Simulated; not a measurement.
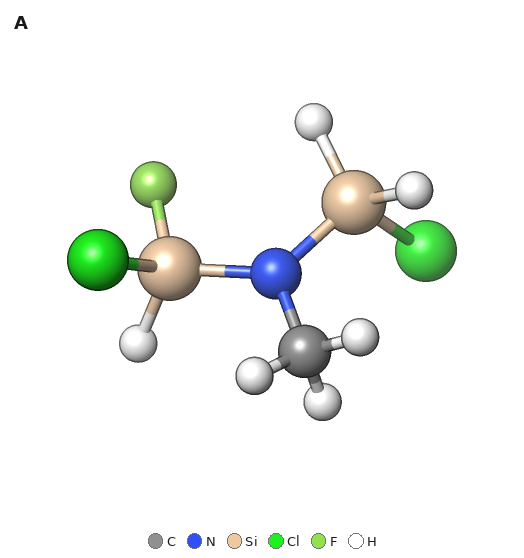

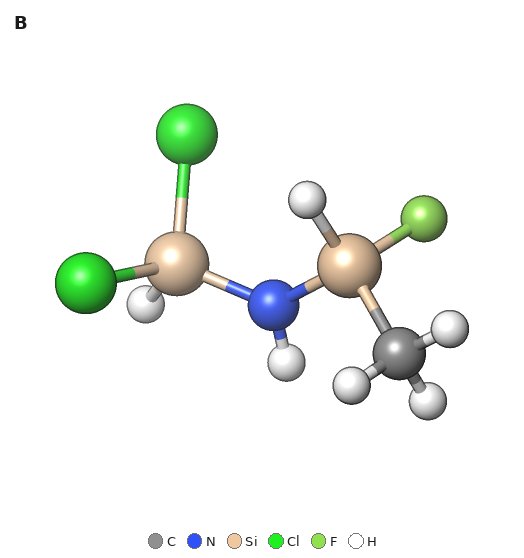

2 stationary structures of one formula. Geometries: PBE0-D4/def2-TZVP. Electronic energies: PBE0-D4/def2-TZVPP, without zero-point energy. No frequency run is at hand to confirm each as a minimum. Each is one conformer, not always the lowest.

> Are they conformers, stereoisomers or constitutional isomers?

They are constitutional isomers of CH6Cl2FNSi2: A `CN([SiH2]Cl)[Si@H](F)Cl`, B `C[Si@@H](F)N[SiH](Cl)Cl`.

> Which structure is the most stable?

B is lowest; A lies 21.6 kcal/mol above it.

Give E(B) − E(A) in kcal/mol at these levels too: r2SCAN-D4/def2-TZVPP; B3LYP-D4/def2-TZVPP; ωB97X-V/def2-TZVPP; PBE0-D4/def2-TZVPP; PBE0-D4/def2-TZVP; PBE-D4/def2-TZVPP.

```
               level  E(B) − E(A) (kcal/mol)
r2SCAN-D4/def2-TZVPP                   −22.3
 B3LYP-D4/def2-TZVPP                   −20.9
  ωB97X-V/def2-TZVPP                   −20.8
  PBE0-D4/def2-TZVPP                   −21.6
   PBE0-D4/def2-TZVP                   −21.0
   PBE-D4/def2-TZVPP                   −21.3
```

Run times: 12 timed runs behind this (inputs of 13 atoms) took 7.5 s to 2.6 min of wall time each (median 15 s), on one NVIDIA H100 GPU, with 2 threads of AMD EPYC 7R13. The hosts and some GPUs were shared, and the program was a development build.
